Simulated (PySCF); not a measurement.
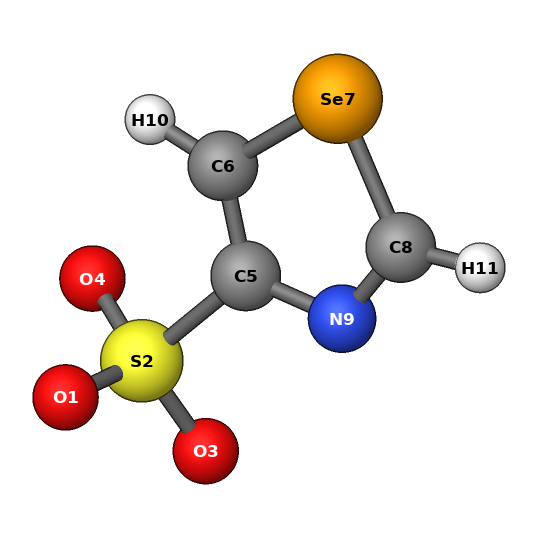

The questions are on isotropic NMR shieldings of the O atoms. The species has charge −1 and is a spin singlet. Geometry: an image of a reaction path computed with GFN2-xTB, not a minimum. Level of theory: GIAO PBE0/pcSseg-1 NMR shielding, non-relativistic, gas phase (PySCF 2.14.0).

Give the isotropic NMR shieldings of the O atoms atom by atom.

| atom | σ (ppm) |
| --- | --- |
| O1 | 76.1 |
| O3 | 106.8 |
| O4 | 98.7 |

The PBE0/pcSseg-1 NMR shielding run behind this (11 atoms in its input) took 30 s on one thread of Intel Xeon Platinum 8488C, with a peak memory of 0.88 GiB. The host was shared with other jobs.
